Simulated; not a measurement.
C13H30Si13 (Si13C13 zinc blende bond sphere)

The calculation's input:

```
crystal:
  periodic: [false, false, false]
  atoms:
    - {symbol: Si, position_ang: [-1.634083, -1.632148, -0.572531]}
    - {symbol: Si, position_ang: [-1.643159, 0.567693, -2.780352]}
    - {symbol: Si, position_ang: [-3.850494, 0.564987, -0.560194]}
    - {symbol: Si, position_ang: [-1.631163, 0.575495, 1.634037]}
    - {symbol: Si, position_ang: [-1.640212, 2.782221, -0.566932]}
    - {symbol: Si, position_ang: [0.564630, -1.642020, -2.781647]}
    - {symbol: Si, position_ang: [0.560513, -3.850782, -0.562475]}
    - {symbol: Si, position_ang: [0.575026, -1.632796, 1.632861]}
    - {symbol: Si, position_ang: [2.780192, -1.642540, -0.569643]}
    - {symbol: Si, position_ang: [0.564041, 0.563905, -0.564932]}
    - {symbol: Si, position_ang: [0.570480, 2.781702, 1.639877]}
    - {symbol: Si, position_ang: [2.783129, 0.566804, 1.638537]}
    - {symbol: Si, position_ang: [0.566441, 0.563666, 3.849798]}
    - {symbol: C, position_ang: [-2.729894, -0.509924, -1.649952]}
    - {symbol: C, position_ang: [-0.513511, -2.728320, -1.651253]}
    - {symbol: C, position_ang: [-0.543088, -0.540406, -3.853585]}
    - {symbol: C, position_ang: [-0.540251, -0.540201, 0.541192]}
    - {symbol: C, position_ang: [-0.565448, 1.649191, -1.649280]}
    - {symbol: C, position_ang: [-2.727024, 1.653805, 0.512694]}
    - {symbol: C, position_ang: [-0.507698, 1.653255, 2.728207]}
    - {symbol: C, position_ang: [-0.537329, 3.854551, 0.539237]}
    - {symbol: C, position_ang: [1.647641, -0.565891, -1.650588]}
    - {symbol: C, position_ang: [1.651560, -2.729122, 0.510168]}
    - {symbol: C, position_ang: [1.654534, -0.510976, 2.727183]}
    - {symbol: C, position_ang: [3.854248, -0.541553, 0.536697]}
    - {symbol: C, position_ang: [1.650566, 1.648702, 0.562862]}
    - {symbol: H, position_ang: [-2.511605, -2.509227, 0.289961]}
    - {symbol: H, position_ang: [-2.516862, 1.441676, -3.650296]}
    - {symbol: H, position_ang: [-4.729705, -0.301847, 0.308187]}
    - {symbol: H, position_ang: [-4.752717, 1.421415, -1.415841]}
    - {symbol: H, position_ang: [-2.508716, -0.285349, 2.512709]}
    - {symbol: H, position_ang: [-2.513951, 3.652874, -1.440184]}
    - {symbol: H, position_ang: [1.437536, -2.516292, -3.652115]}
    - {symbol: H, position_ang: [-0.307179, -4.728728, 0.306330]}
    - {symbol: H, position_ang: [1.415111, -4.754242, -1.418637]}
    - {symbol: H, position_ang: [-0.286056, -2.510020, 2.511626]}
    - {symbol: H, position_ang: [3.649297, -2.516518, -1.444211]}
    - {symbol: H, position_ang: [1.445650, 3.651435, 2.512599]}
    - {symbol: H, position_ang: [3.654648, 1.440620, 2.510859]}
    - {symbol: H, position_ang: [-0.301137, -0.303612, 4.729377]}
    - {symbol: H, position_ang: [1.423349, 1.419221, 4.751654]}
    - {symbol: H, position_ang: [-3.371901, -1.161994, -2.285580]}
    - {symbol: H, position_ang: [-1.166660, -3.369129, -2.286982]}
    - {symbol: H, position_ang: [-1.177400, -1.173696, -4.511865]}
    - {symbol: H, position_ang: [0.087919, 0.090568, -4.517344]}
    - {symbol: H, position_ang: [0.087041, 2.287849, -2.289169]}
    - {symbol: H, position_ang: [-3.367329, 2.290640, 1.165271]}
    - {symbol: H, position_ang: [-1.159160, 2.290147, 3.369580]}
    - {symbol: H, position_ang: [-1.170002, 4.513893, 1.173067]}
    - {symbol: H, position_ang: [0.093652, 4.517292, -0.092815]}
    - {symbol: H, position_ang: [2.286655, 0.086419, -2.290295]}
    - {symbol: H, position_ang: [2.288346, -3.370319, 1.161888]}
    - {symbol: H, position_ang: [2.291413, -1.163167, 3.367801]}
    - {symbol: H, position_ang: [4.512850, -1.175465, 1.170076]}
    - {symbol: H, position_ang: [4.517699, 0.088988, -0.095023]}
    - {symbol: H, position_ang: [2.289566, 2.287238, -0.090616]}
basis:
  gaussian: {orbitals: def2-SVP, fitting: {mean_field: def2-universal-jkfit}, initial_orbitals: start.molden}
hamiltonian: {xc: pbe0, dispersion: d4}
scf: {omitted_lower_state_checks: [starts]}
output: {orbitals: {seedname: orbitals}}
```

Run with:

```sh
dft run in.yaml --threads 2 --pin off --events-out ev --progress --plain --max-ram 32768MiB --backend cuda --devices 0, --max-vram 18GiB
```

Geometry: PBE-D4/def2-SVP.

These are results of RKS PBE0-D4/def2-SVP, not measurements.

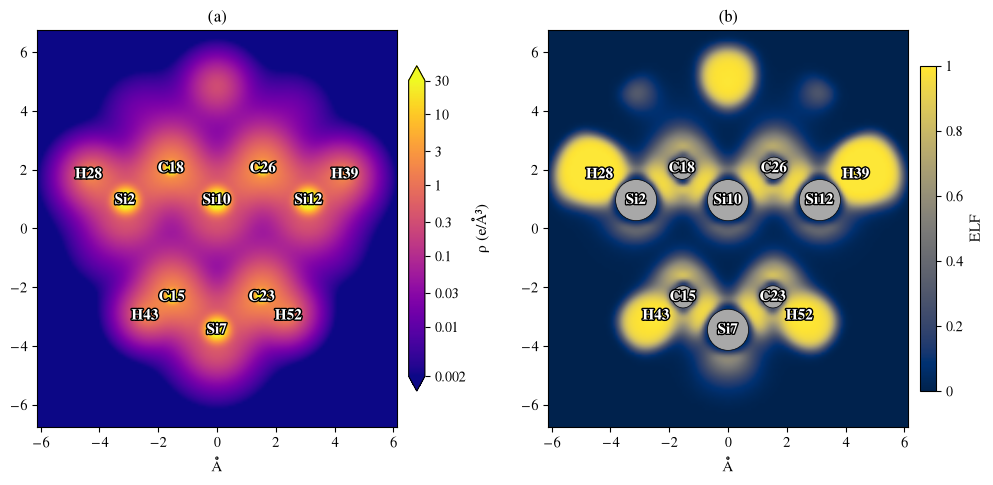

Figure 1. (a) total electron density; (b) electron localisation function on the plane of atoms Si10, C26 and Si12. Grey discs cover the atomic cores in the ELF map.

What does the map show?

Answer. The plane passes through Si, C and H nuclei.
C–Si (1.90 Å): ρ is about 0.89 e/Å³ halfway; the ELF peaks at about 0.95 between the atoms: localised, covalent bonding.
C–H (1.11 Å): ρ is about 1.8 e/Å³ halfway; the ELF climbs to about 1 towards the hydrogen, as it does in any bond to H (an ordinary covalent bond to hydrogen).
Si–H (1.51 Å): the density is about 0.75 e/Å³ at the midpoint; the ELF climbs to about 1 towards the hydrogen.

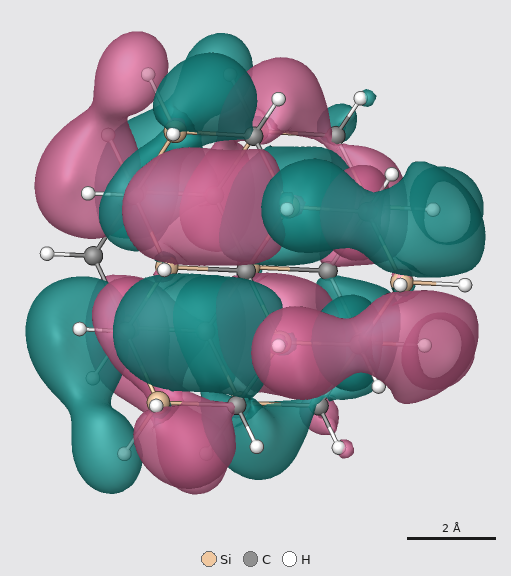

Figure 2. The LUMO at ±0.03 Å⁻³ᐟ² (teal and pink are the two phases), seen across its widest extent.

Describe this orbital and give its energy.

Answer. No atom holds more than about 10 % of it (Hirshfeld); by element the shares are Si 60 %, C 25 % and H 15 %. It is one of a degenerate set, so its orientation is arbitrary. Its energy is −0.31 eV.

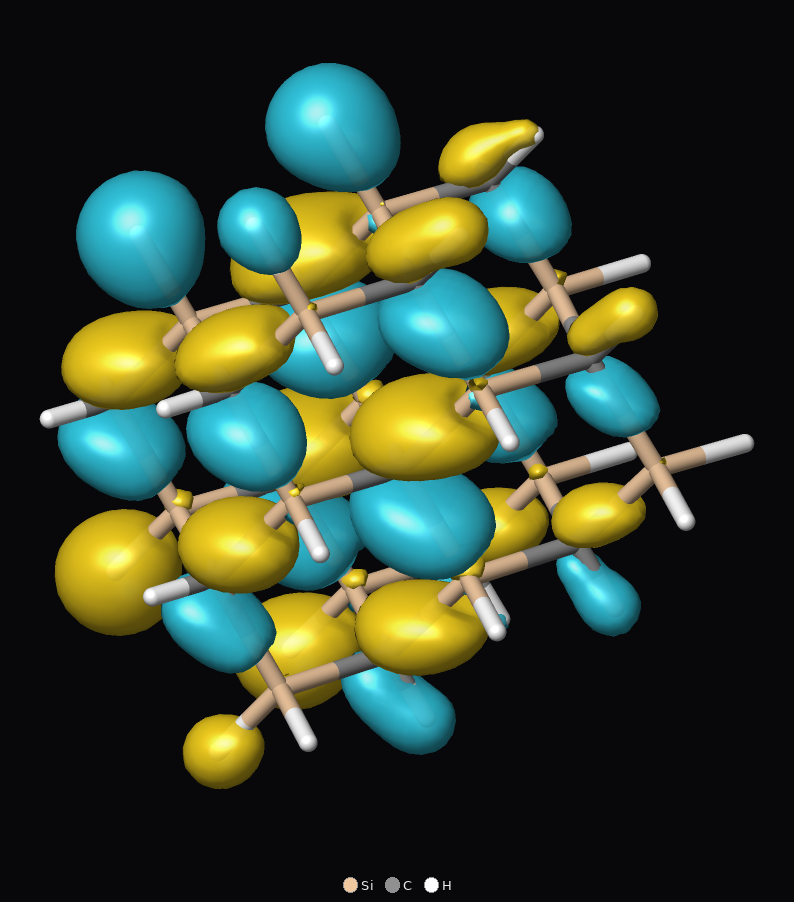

Figure 3. The HOMO at ±0.06 Å⁻³ᐟ² (yellow and cyan are the two phases), seen at a tilt.

What is the character of this orbital?

Answer. No atom holds more than about 10 % of it (Hirshfeld); by element the shares are C 45 %, Si 35 % and H 20 %. It is one of a degenerate set, so its orientation is arbitrary. Its energy is −7.29 eV.

Timing: the PBE0-D4/def2-SVP single point behind this (56 atoms in its input) needed 12 s (wall time) on one NVIDIA H100 GPU, with 2 threads of AMD EPYC 7R13. The host and GPU were shared, so the time is rough. The program was a development build.
